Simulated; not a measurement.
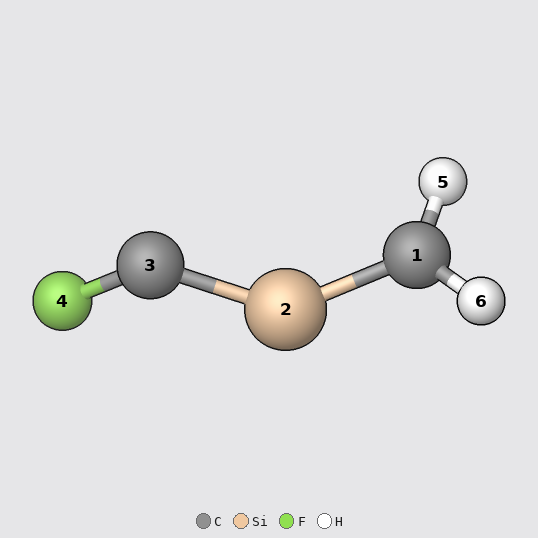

State: charge −1, singlet. The geometry was computed by an optimisation with PBE0-D4/def2-TZVPD. No frequency run is at hand to confirm it as a minimum.

Estimate the angles Si2–C1–H5, Si2–C1–H6, H5–C1–H6, C1–Si2–C3, Si2–C3–F4.

| angle | degrees |
| --- | --- |
| Si2–C1–H5 | 123.1 |
| Si2–C1–H6 | 120.3 |
| H5–C1–H6 | 115.9 |
| C1–Si2–C3 | 138.8 |
| Si2–C3–F4 | 128.8 |

Run time: the PBE0-D4/def2-TZVPD run behind this (6 atoms in its input) took 67 s of wall time on 2 threads of Arm Neoverse V2. The host was shared with other jobs. The program was a development build.
